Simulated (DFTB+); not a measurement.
**A workflow on C4H6S (SMILES CC1=CSC1)**

We compute the energy (DFTB2), then a single-point energy, then the energy, then the energy of C4H6S. The setting varied is the mixer. 

The calculation is run with DFTB+ 25.1.

## (1) The system as given

C4H6S: 11 atoms, total charge 0, spin state singlet. SMILES: `CC1=CSC1`. Geometry: relaxed at GFN2-xTB.

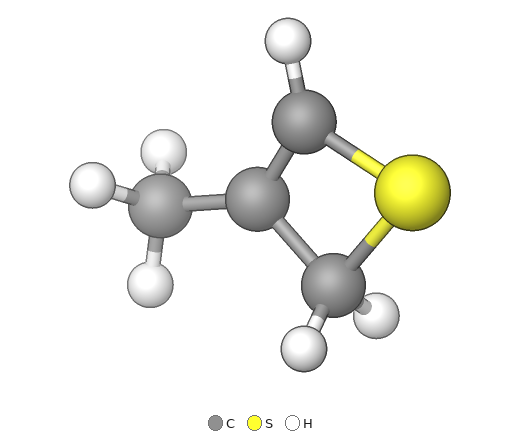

Viewed from a chosen angle; carbon grey, sulfur yellow, hydrogen white.

## (2) The energy at DFTB2 (run 1)

Contents of geo.gen:

```
11 C
C S H
   1  1     -1.353740      0.464210      0.360920
   2  1      0.025520     -0.052180      0.159810
   3  1      0.917310     -0.633570      0.965780
   4  2      2.216550     -0.860330     -0.212390
   5  1      0.825830     -0.047580     -1.111430
   6  3     -1.365390      1.247440      1.118350
   7  3     -2.018530     -0.331890      0.695500
   8  3     -1.737920      0.872640     -0.570480
   9  3      0.938930     -0.916890      1.998760
  10  3      1.107440      0.931880     -1.490520
  11  3      0.444010     -0.673730     -1.914290
```

Contents of dftb_in.hsd:

```
Geometry = GenFormat {
  <<< "geo.gen"
}

Hamiltonian = DFTB {
  SCC = Yes
  SlaterKosterFiles = Type2FileNames {
    Prefix = "slakos/"
    Separator = ""
    Suffix = ".spl"
    LowerCaseTypeName = Yes
  }
  MaxAngularMomentum {
    C = "p"
    S = "d"
    H = "s"
  }
  MaxSCCIterations = 100
  Mixer = Broyden {}
}

Options {
  WriteResultsTag = Yes
}

ParserOptions {
  ParserVersion = 14
}
```

The run is started by

```
$ dftb+ > run.log
```

Output:

```text
|  DFTB+ development version (commit: a23bfb2)

Reading input file 'dftb_in.hsd'
Parser version: 14

--------------------------------------------------------------------------------
Reading SK-files:
./slakos/cc.spl
./slakos/cs.spl
./slakos/ch.spl
./slakos/ss.spl
./slakos/sh.spl
./slakos/hh.spl
Done.

Processed input in HSD format written to 'dftb_pin.hsd'

Starting initialization...
--------------------------------------------------------------------------------
OpenMP threads:              1
Chosen random seed:          1674432
Current stacksize:           unlimited
Mode:                        Static calculation
Self consistent charges:     Yes
SCC-tolerance:                 0.100000E-04
Max. scc iterations:                    100
Shell resolved Hubbard:      No
Spin polarisation:           No
Nr. of up electrons:            14.000000
Nr. of down electrons:          14.000000
Periodic boundaries:         No
Electronic solver:           Relatively robust
Mixer:                       Broyden mixer
Mixing parameter:                  0.200000
Nr. of chrg. vec. in memory:            100
Max. SCC-cycles:                        100
Electronic temperature:              0.100000E-07 H      0.272114E-06 eV
Initial charges:             Set automatically (system chrg:   0.000E+00)
Included shells:             C:  s, p
                             S:  s, p, d
                             H:  s
Extra options:
                             Mulliken analysis

--------------------------------------------------------------------------------

***  Geometry step: 0

 iSCC Total electronic   Diff electronic      SCC error
    1   -0.11742965E+02    0.00000000E+00    0.26606282E+00
    2   -0.11747180E+02   -0.11742965E+02    0.16111137E+00
    3   -0.11749347E+02   -0.42153750E-02    0.55391283E-01
    4   -0.11749500E+02   -0.21674383E-02    0.17262795E-01
    5   -0.11749507E+02   -0.15228330E-03    0.18429719E-02
    6   -0.11749507E+02   -0.73129160E-05    0.74420879E-03
    7   -0.11749507E+02   -0.42349010E-07    0.56828295E-04
    8   -0.11749507E+02   -0.28577841E-07    0.12885752E-04
    9   -0.11749507E+02   -0.26901681E-09    0.30574403E-05

Total Energy:                      -11.5228907633 H         -313.5538 eV
Extrapolated to 0K:                -11.5228907633 H         -313.5538 eV
Total Mermin free energy:          -11.5228907633 H         -313.5538 eV
Force related energy:              -11.5228907633 H         -313.5538 eV

--------------------------------------------------------------------------------
--------------------------------------------------------------------------------
SCC                                    +       0.02 ( 86.6%)       0.51 ( 99.6%)
--------------------------------------------------------------------------------
Missing                                +       0.00 ( 13.4%)       0.00 (  0.4%)
Total                                  =       0.02 (100.0%)       0.51 (100.0%)
--------------------------------------------------------------------------------
```

detailed.out:

```text
Fermi distribution function

Calculation with static geometry

********************************************************************************
 iSCC Total electronic   Diff electronic      SCC error
    9   -0.11749507E+02   -0.26901681E-09    0.30574403E-05
********************************************************************************

 Total charge:    -0.00000000

 Atomic gross charges (e)
 Atom           Charge
    1      -0.16929358
    2      -0.00670011
    3      -0.08045745
    4      -0.12353921
    5      -0.06060329
    6       0.07199339
    7       0.07200077
    8       0.06406959
    9       0.08893540
   10       0.07179554
   11       0.07179894

Nr. of electrons (up):     28.00000000
Atom populations (up)
 Atom       Population
    1       4.16929358
    2       4.00670011
    3       4.08045745
    4       6.12353921
    5       4.06060329
    6       0.92800661
    7       0.92799923
    8       0.93593041
    9       0.91106460
   10       0.92820446
   11       0.92820106

l-shell populations (up)
 Atom Sh.   l       Population
    1   1   0       1.24433541
    1   2   1       2.92495817
    2   1   0       1.19549289
    2   2   1       2.81120722
    3   1   0       1.25397899
    3   2   1       2.82647846
    4   1   0       1.82338461
    4   2   1       4.19969907
    4   3   2       0.10045553
    5   1   0       1.26017933
    5   2   1       2.80042396
    6   1   0       0.92800661
    7   1   0       0.92799923
    8   1   0       0.93593041
    9   1   0       0.91106460
   10   1   0       0.92820446
   11   1   0       0.92820106

Orbital populations (up)
 Atom Sh.   l   m       Population  Label
    1   1   0   0       1.24433541  s
    1   2   1  -1       0.98042137  p_y
    1   2   1   0       0.98425523  p_z
    1   2   1   1       0.96028157  p_x
    2   1   0   0       1.19549289  s
    2   2   1  -1       0.98400716  p_y
    2   2   1   0       0.94125031  p_z
    2   2   1   1       0.88594975  p_x
    3   1   0   0       1.25397899  s
    3   2   1  -1       1.01578633  p_y
    3   2   1   0       0.89016562  p_z
    3   2   1   1       0.92052651  p_x
    4   1   0   0       1.82338461  s
    4   2   1  -1       1.76746602  p_y
    4   2   1   0       1.12129457  p_z
    4   2   1   1       1.31093847  p_x
    4   3   2  -2       0.02869767  d_xy
    4   3   2  -1       0.03819112  d_yz
    4   3   2   0       0.02147026  d_z2
    4   3   2   1      -0.00017813  d_xz
    4   3   2   2       0.01227461  d_x2-y2
    5   1   0   0       1.26017933  s
    5   2   1  -1       0.94504689  p_y
    5   2   1   0       0.92529876  p_z
    5   2   1   1       0.93007830  p_x
    6   1   0   0       0.92800661  s
    7   1   0   0       0.92799923  s
    8   1   0   0       0.93593041  s
    9   1   0   0       0.91106460  s
   10   1   0   0       0.92820446  s
   11   1   0   0       0.92820106  s

Fermi level:                        -0.1295746147 H           -3.5259 eV
Band energy:                       -11.3255966801 H         -308.1852 eV
TS:                                  0.0000000000 H            0.0000 eV
Band free energy (E-TS):           -11.3255966801 H         -308.1852 eV
Extrapolated E(0K):                -11.3255966801 H         -308.1852 eV
Input / Output electrons (q):     28.0000000000     28.0000000000

Energy H0:                         -11.7544591701 H         -319.8551 eV
Energy SCC:                          0.0049521218 H            0.1348 eV
Total Electronic energy:           -11.7495070483 H         -319.7204 eV
Repulsive energy:                    0.2266162851 H            6.1665 eV
Total energy:                      -11.5228907633 H         -313.5538 eV
Extrapolated to 0:                 -11.5228907633 H         -313.5538 eV
Total Mermin free energy:          -11.5228907633 H         -313.5538 eV
Force related energy:              -11.5228907633 H         -313.5538 eV

Non-constrained calculation

SCC converged

Dipole moment:   -0.62127492    0.26591051   -0.03578725 au
Dipole moment:   -1.57912345    0.67587714   -0.09096213 Debye
```

It wrote band.out:

```text
 KPT            1  SPIN            1  KWEIGHT    1.0000000000000000     
     1    -19.5106  2.00000
     2    -17.0515  2.00000
     3    -15.1135  2.00000
     4    -14.7481  2.00000
     5    -11.5938  2.00000
     6    -10.2155  2.00000
     7    -10.1620  2.00000
     8    -10.1126  2.00000
     9     -9.3895  2.00000
    10     -8.6932  2.00000
    11     -7.7171  2.00000
    12     -7.3312  2.00000
    13     -7.1441  2.00000
    14     -5.3098  2.00000
    15     -1.7420  0.00000
    16     -1.1655  0.00000
    17      0.3376  0.00000
    18      1.9356  0.00000
    19      2.5637  0.00000
    20      3.4761  0.00000
    21      7.6085  0.00000
    22      9.3728  0.00000
    23      9.5059  0.00000
    24     10.9277  0.00000
    25     11.1320  0.00000
    26     11.2768  0.00000
    27     12.6613  0.00000
    28     15.2131  0.00000
    29     16.3868  0.00000
    30     17.5307  0.00000
    31     31.1838  0.00000
```

It took 0.66 s on 1 thread of Intel Xeon at 2.50GHz (Skylake/Cascade Lake), shared host.

[end of part 1 of 2]
